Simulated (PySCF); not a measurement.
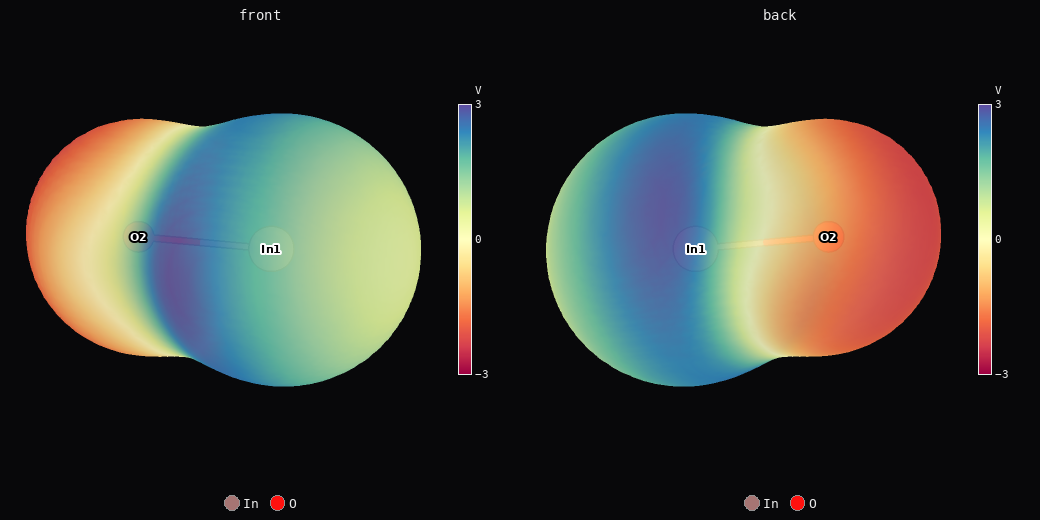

InO (doublet). The electrostatic potential painted on the density surface at 0.004 e/bohr³, seen from the front and from behind; red is negative and blue positive.

All numbers below come from PBE0/x2c-TZVPPall, spin-free X2C-1e, Gaussian nucleus, at a bond length of 2.090 Å in PySCF.

**Describe the electrostatic potential map.**

The most negative region (about −2.3 V, or −53 kcal/mol for a unit charge) lies over O2, the most positive (about +2.9 V, or +67 kcal/mol for a unit charge) over In1. O2 is a likely acceptor of a hydrogen bond.
